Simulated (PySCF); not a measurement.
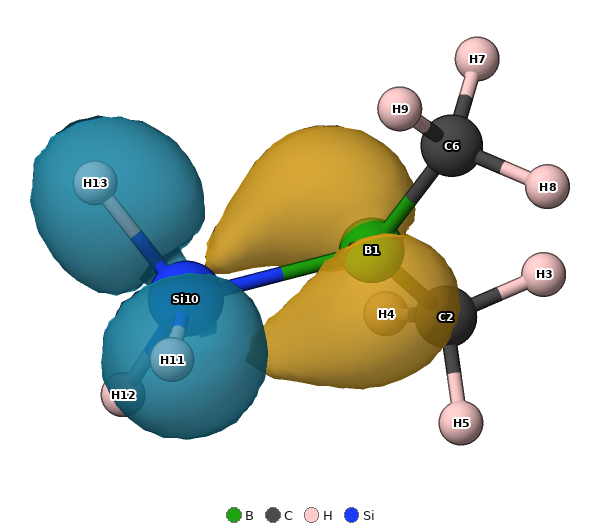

BMe2(SiH3) (C2H9BSi). Unrelaxed difference density of T₃ less the ground state (TDA triplet states), ±0.04 e/Å³; yellow: gain, teal: loss.

Method: CAM-B3LYP/6-31+G*; geometry: GFN2-xTB; program: PySCF. No frequency check shows the geometry to be a minimum.

How does the charge move on excitation?

Answer. 0.72 e is displaced in all, of which about 0.6 e passes between atoms: H11 (0.20 e) and H13 (0.20 e) lose electrons and B1 (0.37 e) and C2 (0.06 e) gain them. The state: 6.76 eV (183 nm), spin-forbidden from the singlet ground state; the leading pair carries 98 %; hole on Si10 (42 %), H11 (26 %) and H13 (26 %), electron on B1 (40 %), Si10 (27 %) and H11 and H13 (6 % each); their centroids lie 1.7 Å apart.

Run time: the PySCF run behind this (13 atoms in its input) took 4 min on one thread of Arm Neoverse V1. The host was shared, so the time is rough.
